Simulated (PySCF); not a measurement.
Geometry relaxation of C$_{2}$H$_{4}$OSi (part 1 of 2)

- system: C$_{2}$H$_{4}$OSi
- method: HF/pcseg-0, RHF (PySCF 2.14.0)

The geometry: force field. Figures and captions count atoms from 1; the log counts them from 0 in places.

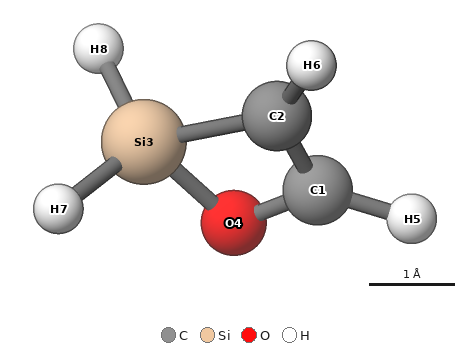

Figure 1. The input geometry (ball-and-stick view, seen at a tilt; atoms are numbered from 1 in the order of the input). Bond lengths as drawn: C–C 1.31 Å, C–H 1.10 to 1.16 Å, C–O 1.26 Å, C–Si 1.80 Å, H–Si 1.45 to 1.53 Å and O–Si 1.59 Å.

### Input file (input.py)
```python
from pyscf import gto, scf
from pyscf.geomopt.geometric_solver import kernel as optimise

mol = gto.M(
    atom='''
C   -0.689900   0.723200  -0.532500
C    0.176500   0.767200   0.455400
Si   0.392100  -0.989600   0.129600
O   -0.655400  -0.463200  -0.946500
H   -1.327800   1.611700  -0.926000
H    0.564000   1.545700   1.122600
H    1.727300  -1.356600  -0.516200
H   -0.094600  -1.895500   1.157800
''',
    basis='pcseg-0',
    max_memory=1860,
    verbose=3,
)

mf = scf.RHF(mol)
mf = mf.density_fit(auxbasis='cc-pvqz-jkfit')
converged, mol_eq = optimise(mf, maxsteps=100)
print('converged:', converged)
print(mol_eq.tostring())

mf.reset(mol_eq)
mol = mol_eq
mf.kernel()
energy = mf.e_tot
print('E = %.10f Eh' % energy)
```

Command:
```bash
OMP_NUM_THREADS=1 python input.py
```

### Log
```
#|     Arguments passed to driver run_optimizer():      |#
customengine              <pyscf.geomopt.geometric_solver.PySCFEngine object>
maxiter                   100
----------------------------------------------------------
Custom engine selected.
Bonds will be generated from interatomic distances less than 1.20 times sum of covalent radii
24 internal coordinates being used (instead of 24 Cartesians)
Internal coordinate system (atoms numbered from 1):
Distance 1-2
Distance 1-3
Distance 1-4
Distance 1-5
Distance 2-3
Distance 2-6
Distance 3-4
Distance 3-7
Distance 3-8
Angle 2-1-5
Angle 4-1-5
Angle 1-2-6
Angle 3-2-6
Angle 1-3-4
Angle 1-3-8
Angle 2-3-4
Angle 2-3-7
Angle 2-3-8
Angle 4-3-7
Angle 4-3-8
Angle 7-3-8
Angle 1-4-3
LinearAngleX 3-1-5
LinearAngleY 3-1-5
Out-of-Plane 1-2-3-4
Out-of-Plane 1-2-3-5
Out-of-Plane 1-2-4-5
Out-of-Plane 1-3-4-5
Out-of-Plane 2-1-3-6
Out-of-Plane 3-1-2-4
Out-of-Plane 3-1-7-8
Dihedral 3-1-2-6
Dihedral 4-1-2-3
Dihedral 4-1-2-6
Dihedral 5-1-2-3
Dihedral 5-1-2-6
Dihedral 2-1-3-4
Dihedral 2-1-3-7
Dihedral 2-1-3-8
Dihedral 4-1-3-2
Dihedral 4-1-3-7
Dihedral 4-1-3-8
Dihedral 2-1-4-3
Dihedral 5-1-4-3
Dihedral 1-2-3-4
Dihedral 1-2-3-7
Dihedral 1-2-3-8
Dihedral 6-2-3-1
Dihedral 6-2-3-4
Dihedral 6-2-3-7
Dihedral 6-2-3-8
Dihedral 2-3-4-1
Dihedral 7-3-4-1
Dihedral 8-3-4-1
Translation-X 1-8
Translation-Y 1-8
Translation-Z 1-8
Rotation-A 1-8
Rotation-B 1-8
Rotation-C 1-8
<class 'geometric.internal.Distance'> : 9
<class 'geometric.internal.Angle'> : 13
<class 'geometric.internal.LinearAngle'> : 2
<class 'geometric.internal.OutOfPlane'> : 7
<class 'geometric.internal.Dihedral'> : 23
<class 'geometric.internal.TranslationX'> : 1
<class 'geometric.internal.TranslationY'> : 1
<class 'geometric.internal.TranslationZ'> : 1
<class 'geometric.internal.RotationA'> : 1
<class 'geometric.internal.RotationB'> : 1
<class 'geometric.internal.RotationC'> : 1
> ===== Optimization Info: ====
> Job type: Energy minimization
> Maximum number of optimization cycles: 100
> Initial / maximum trust radius (Angstrom): 0.100 / 0.300
> Convergence Criteria:
> Will converge when all 5 criteria are reached:
>  |Delta-E| < 1.00e-06
>  RMS-Grad  < 3.00e-04
>  Max-Grad  < 4.50e-04
>  RMS-Disp  < 1.20e-03
>  Max-Disp  < 1.80e-03
> === End Optimization Info ===

Geometry optimization cycle 1
Cartesian coordinates (Angstrom)
 Atom        New coordinates             dX        dY        dZ
   C  -0.689900   0.723200  -0.532500    0.000000  0.000000  0.000000
   C   0.176500   0.767200   0.455400    0.000000  0.000000  0.000000
  Si   0.392100  -0.989600   0.129600    0.000000  0.000000  0.000000
   O  -0.655400  -0.463200  -0.946500    0.000000  0.000000  0.000000
   H  -1.327800   1.611700  -0.926000    0.000000 -0.000000  0.000000
   H   0.564000   1.545700   1.122600    0.000000 -0.000000  0.000000
   H   1.727300  -1.356600  -0.516200    0.000000  0.000000  0.000000
   H  -0.094600  -1.895500   1.157800    0.000000  0.000000  0.000000

WARN: Mole.unit (angstrom) is changed to Bohr

converged SCF energy = -440.906738797047
--------------- DFRHF_Scanner gradients ---------------
         x                y                z
0 C     0.0379411150    -0.2166617469    -0.0306395242
1 C    -0.0385994438    -0.0712706774    -0.0693581868
2 Si    -0.1234698385     0.0868420089    -0.0727366995
3 O     0.1116224891     0.1295098270     0.1679715983
4 H    -0.0225351612     0.0505010207    -0.0058128785
5 H     0.0159630772     0.0073915759     0.0165180490
6 H     0.0177163964     0.0044805221    -0.0088368253
7 H     0.0013613658     0.0092074698     0.0028944670
----------------------------------------------
cycle 1: E = -440.906738797  dE = -440.907  norm(grad) = 0.387822
Step    0 : Gradient = 1.371e-01/2.397e-01 (rms/max) Energy = -440.9067387970
Hessian Eigenvalues: 2.33486e-02 2.74534e-02 4.39837e-02 ... 4.62613e-01 5.65355e-01 6.79904e-01

Geometry optimization cycle 2
Cartesian coordinates (Angstrom)
 Atom        New coordinates             dX        dY        dZ
   C  -0.670082   0.762187  -0.507590    0.019818  0.038987  0.024910
   C   0.205709   0.869703   0.514443    0.029209  0.102503  0.059043
  Si   0.431715  -1.006406   0.130358    0.039615 -0.016806  0.000758
   O  -0.736787  -0.497575  -1.032498   -0.081387 -0.034375 -0.085998
   H  -1.280836   1.544945  -0.899562    0.046964 -0.066755  0.026438
   H   0.518177   1.681373   1.129538   -0.045823  0.135673  0.006938
   H   1.688390  -1.439832  -0.504740   -0.038910 -0.083232  0.011460
   H  -0.064087  -1.971497   1.114251    0.030513 -0.075997 -0.043549
converged SCF energy = -440.964722439787
--------------- DFRHF_Scanner gradients ---------------
         x                y                z
0 C     0.0041701954    -0.0839287325    -0.0254797352
1 C     0.0094424113     0.0352513321     0.0242417851
2 Si    -0.0350816634     0.0221514723    -0.0236857720
3 O     0.0079134130     0.0229341351     0.0129682725
4 H     0.0066382365     0.0024569284     0.0098797509
5 H     0.0037886876    -0.0030908841     0.0017585212
6 H     0.0029251864     0.0020744947    -0.0019749408
7 H     0.0002035331     0.0021512541     0.0022921182
----------------------------------------------
cycle 2: E = -440.96472244  dE = -0.0579836  norm(grad) = 0.113449
Step    1 : Displace = 9.970e-02/1.433e-01 (rms/max) Trust = 1.000e-01 (=) Grad = 4.011e-02/8.781e-02 (rms/max) E (change) = -440.9647224398 (-5.798e-02) Quality = 0.944
Hessian Eigenvalues: 2.33468e-02 2.74782e-02 4.38732e-02 ... 4.41033e-01 5.98801e-01 6.37209e-01

Geometry optimization cycle 3
Cartesian coordinates (Angstrom)
 Atom        New coordinates             dX        dY        dZ
   C  -0.699839   0.858578  -0.508158   -0.029757  0.096391 -0.000567
   C   0.197376   0.837919   0.485837   -0.008333 -0.031784 -0.028607
  Si   0.481935  -1.029474   0.159056    0.050220 -0.023069  0.028698
   O  -0.735731  -0.469912  -0.999493    0.001056  0.027663  0.033005
   H  -1.322593   1.606689  -0.927753   -0.041757  0.061743 -0.028191
   H   0.489871   1.655856   1.092468   -0.028307 -0.025517 -0.037071
   H   1.705098  -1.495436  -0.471387    0.016708 -0.055605  0.033353
   H  -0.023917  -2.021321   1.113630    0.040170 -0.049824 -0.000621
converged SCF energy = -440.972567814745
--------------- DFRHF_Scanner gradients ---------------
         x                y                z
0 C    -0.0222678172     0.0168247689    -0.0216550395
1 C     0.0037932851    -0.0125432470     0.0017704249
2 Si     0.0115220249    -0.0068695797     0.0036114054
3 O     0.0095739056     0.0122123753     0.0152454673
4 H     0.0061707792    -0.0041682334     0.0063111274
5 H    -0.0042875413    -0.0051761414    -0.0066492102
6 H    -0.0040535617     0.0006072352     0.0011741584
7 H    -0.0004510746    -0.0008871779     0.0001916662
----------------------------------------------
cycle 3: E = -440.972567815  dE = -0.00784537  norm(grad) = 0.0478834
Step    2 : Displace = 6.666e-02/1.014e-01 (rms/max) Trust = 1.414e-01 (+) Grad = 1.693e-02/3.533e-02 (rms/max) E (change) = -440.9725678147 (-7.845e-03) Quality = 0.657
Hessian Eigenvalues: 2.33405e-02 2.75118e-02 4.41374e-02 ... 4.45663e-01 6.10673e-01 6.18335e-01

Geometry optimization cycle 4
Cartesian coordinates (Angstrom)
 Atom        New coordinates             dX        dY        dZ
   C  -0.688992   0.838757  -0.497137    0.010847 -0.019821  0.011021
   C   0.203251   0.851579   0.495988    0.005876  0.013659  0.010151
  Si   0.470350  -1.025123   0.152425   -0.011585  0.004351 -0.006631
   O  -0.747111  -0.482344  -1.014093   -0.011380 -0.012433 -0.014601
   H  -1.324819   1.591607  -0.934472   -0.002226 -0.015081 -0.006719
   H   0.505086   1.674648   1.111692    0.015215  0.018791  0.019224
   H   1.707839  -1.491337  -0.476979    0.002741  0.004100 -0.005592
   H  -0.033405  -2.014887   1.106777   -0.009488  0.006434 -0.006853
converged SCF energy = -440.97441869937
--------------- DFRHF_Scanner gradients ---------------
         x                y                z
0 C    -0.0004952358    -0.0083651791    -0.0044421086
1 C     0.0005959721    -0.0019720627     0.0007354274
2 Si     0.0021554924    -0.0008810977     0.0022123267
3 O     0.0004268326     0.0054959039     0.0021257913
4 H    -0.0023757591     0.0045194432    -0.0005251622
5 H     0.0001780095     0.0018588828     0.0007099696
6 H    -0.0002966899    -0.0004592563    -0.0005490056
7 H    -0.0001886217    -0.0001966339    -0.0002672386
----------------------------------------------
cycle 4: E = -440.974418699  dE = -0.00185088  norm(grad) = 0.0130784
Step    3 : Displace = 1.973e-02/3.067e-02 (rms/max) Trust = 1.414e-01 (=) Grad = 4.624e-03/9.484e-03 (rms/max) E (change) = -440.9744186994 (-1.851e-03) Quality = 1.019
Hessian Eigenvalues: 2.33395e-02 2.74894e-02 4.35002e-02 ... 4.23617e-01 5.94213e-01 6.30026e-01

Geometry optimization cycle 5
Cartesian coordinates (Angstrom)
 Atom        New coordinates             dX        dY        dZ
   C  -0.688630   0.840249  -0.494153    0.000362  0.001492  0.002985
   C   0.203859   0.852981   0.495614    0.000607  0.001402 -0.000374
  Si   0.466470  -1.023619   0.149165   -0.003880  0.001504 -0.003260
   O  -0.751856  -0.483123  -1.016839   -0.004746 -0.000779 -0.002746
   H  -1.321289   1.582548  -0.934457    0.003530 -0.009059  0.000015
   H   0.509534   1.670614   1.112723    0.004449 -0.004033  0.001032
   H   1.708716  -1.485289  -0.474453    0.000877  0.006048  0.002527
   H  -0.034604  -2.011461   1.106599   -0.001200  0.003426 -0.000178
converged SCF energy = -440.97454679055
--------------- DFRHF_Scanner gradients ---------------
         x                y                z
0 C    -0.0010668421    -0.0037834770    -0.0027713388
1 C     0.0000075430     0.0008631667     0.0005295485
2 Si     0.0013842380    -0.0001351078     0.0017896368
3 O    -0.0011199540     0.0036024319    -0.0002498568
4 H     0.0010304263    -0.0004410005     0.0012459722
5 H    -0.0000171822     0.0002390477     0.0000198243
6 H    -0.0001008049    -0.0002888954    -0.0003499220
7 H    -0.0001174241    -0.0000561656    -0.0002138642
----------------------------------------------
cycle 5: E = -440.974546791  dE = -0.000128091  norm(grad) = 0.00683633
Step    4 : Displace = 5.709e-03/9.732e-03 (rms/max) Trust = 2.000e-01 (+) Grad = 2.417e-03/4.810e-03 (rms/max) E (change) = -440.9745467905 (-1.281e-04) Quality = 1.151
Hessian Eigenvalues: 2.33123e-02 2.75256e-02 3.71607e-02 ... 4.35237e-01 5.70972e-01 6.15750e-01

Geometry optimization cycle 6
Cartesian coordinates (Angstrom)
 Atom        New coordinates             dX        dY        dZ
   C  -0.689002   0.843229  -0.492475   -0.000372  0.002980  0.001677
   C   0.204644   0.851881   0.495037    0.000785 -0.001100 -0.000577
  Si   0.464395  -1.024120   0.146901   -0.002076 -0.000501 -0.002264
   O  -0.754483  -0.484496  -1.016889   -0.002626 -0.001373 -0.000050
   H  -1.323309   1.582231  -0.938302   -0.002020 -0.000317 -0.003845
   H   0.513626   1.665944   1.113881    0.004092 -0.004670  0.001158
   H   1.710249  -1.481298  -0.471479    0.001533  0.003990  0.002974
   H  -0.033920  -2.010471   1.107525    0.000685  0.000991  0.000927
converged SCF energy = -440.974593318447
--------------- DFRHF_Scanner gradients ---------------
         x                y                z
0 C     0.0000487773    -0.0016779049    -0.0005006715
1 C    -0.0000625152     0.0008742926     0.0001425254
2 Si     0.0013453325    -0.0000981246     0.0013308708
3 O    -0.0013454988     0.0017874432    -0.0009457831
4 H     0.0003349625    -0.0003368732     0.0003373220
5 H    -0.0001005875    -0.0004228839    -0.0001997086
6 H    -0.0001251242    -0.0000985928    -0.0000711997
7 H    -0.0000953466    -0.0000273563    -0.0000933553
----------------------------------------------
cycle 6: E = -440.974593318  dE = -4.65279e-05  norm(grad) = 0.00373697
Step    5 : Displace = 3.882e-03/6.282e-03 (rms/max) Trust = 2.828e-01 (+) Grad = 1.321e-03/2.429e-03 (rms/max) E (change) = -440.9745933184 (-4.653e-05) Quality = 1.359
Hessian Eigenvalues: 2.33405e-02 2.74394e-02 3.07000e-02 ... 4.17333e-01 4.58362e-01 6.13025e-01

Geometry optimization cycle 7
Cartesian coordinates (Angstrom)
 Atom        New coordinates             dX        dY        dZ
   C  -0.689458   0.845232  -0.491880   -0.000456  0.002002  0.000595
   C   0.204857   0.850798   0.494821    0.000213 -0.001083 -0.000217
  Si   0.462389  -1.025043   0.145113   -0.002006 -0.000922 -0.001788
   O  -0.755292  -0.486130  -1.015944   -0.000809 -0.001634  0.000945
   H  -1.324110   1.582788  -0.940730   -0.000802  0.000557 -0.002428
   H   0.515967   1.664111   1.114754    0.002341 -0.001833  0.000873
   H   1.711234  -1.478619  -0.470246    0.000985  0.002679  0.001232
   H  -0.033386  -2.010237   1.108312    0.000533  0.000233  0.000787
converged SCF energy = -440.974608902762
```

Cost: the PySCF run behind this (8 atoms in its input) took 6.9 s (wall time) on one thread of Arm Neoverse V2. The host was shared with other jobs.
